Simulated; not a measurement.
# Sc5W: one candidate of a structure search

Where does this trial cell of Sc5W go when cell and atoms are let free?

Computed with an electronic-structure code (DFT PBE, scalar-relativistic, plane waves, PAW, unless a step's input says otherwise).

**1. The structure to begin with**

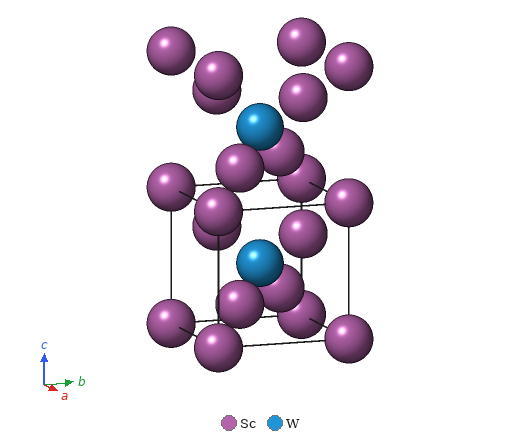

The starting structure, seen slightly off an axis (scandium pink, tungsten blue). 1×1×2 cells are drawn. Atoms on the faces are drawn again on the opposite ones.

As a file:

```
Sc W
1.0
     4.86143    0.00000    0.00000
     0.00000    4.86143    0.00000
     0.00000    0.00000    4.86143
Sc W
5 1
Direct
  0.00000 0.00000 0.00000
  0.74305 0.74305 0.74305
  0.25695 0.25695 0.74305
  0.25695 0.74305 0.25695
  0.74305 0.25695 0.25695
  0.50000 0.50000 0.50000
```

Recipe of the guess: random cell by space group and Wyckoff sites (P-43m, No. 215). Lengths come from tabulated atomic sizes and are only a guess.

**2. The guess as it stands, on a coarse mesh**

input.yaml

```yaml
crystal:
  lattice:
    - [4.8614278, 0.0, 0.0]
    - [0.0, 4.8614278, 0.0]
    - [0.0, 0.0, 4.8614278]
  atoms:
    - { symbol: Sc, position: [0.0, 0.0, 0.0] }
    - { symbol: Sc, position: [0.74304985, 0.74304985, 0.74304985] }
    - { symbol: Sc, position: [0.25695015, 0.25695015, 0.74304985] }
    - { symbol: Sc, position: [0.25695015, 0.74304985, 0.25695015] }
    - { symbol: Sc, position: [0.74304985, 0.25695015, 0.25695015] }
    - { symbol: W, position: [0.5, 0.5, 0.5] }
basis:
  ecutwfc: 420
kpoints:
  mp_grid: { grid: [4, 4, 4] }
hamiltonian:
  xc: pbe
scf:
  occupations: { method: gaussian, width: 0.1 }
  lower_state_search: "off"
output:
  forces: true
  stress: true
  eigenvalues: true
```

Run with:

```console
$ dft run input.yaml --threads 1 --pin off --max-ram 2560MiB --backend cpu --events-out ev --progress --plain --runs-dir out
```

The log of the run (excerpt; [...] marks lines left out):

```text
[...]
SCF converged after 9 iterations
Free energy (F): -21049.145707 eV
[...]
E sigma→0 (E₀):  -21049.137979 eV
Entropy (-TS):   -0.015455 eV (-2.576 meV/atom)
Fermi energy:    13.074476 eV
[...]
--- Forces (eV/Å), atoms counted from 1 ---
  atom   1  Sc     0.00000000    -0.00000000     0.00000000
  atom   2  Sc     2.47326456     2.47326456     2.47326456
  atom   3  Sc    -2.47326456    -2.47326456     2.47326456
  atom   4  Sc    -2.47326456     2.47326456    -2.47326456
  atom   5  Sc     2.47326456    -2.47326456    -2.47326456
  atom   6  W     -0.00000000    -0.00000000    -0.00000000
[...]
--- Stress (GPa, compression-positive) ---
       37.502986       0.000000      -0.000000
        0.000000      37.502986       0.000000
       -0.000000       0.000000      37.502986
  P = ⅓ Tr σ = 37.5030 GPa (375.030 kbar)
--- Band table (eV; the first three rows and the last of 10) ---
[...]
```

It took 4.3 s on 1 thread of Arm Neoverse V2, shared host; peak memory 0.33 GiB.

From the probe: pressure 37.5 GPa, largest force 4.28 eV/Å, gap on this mesh none (metal). A guess like this is first relaxed loosely on the coarse mesh.

[end of part 1 of 3]
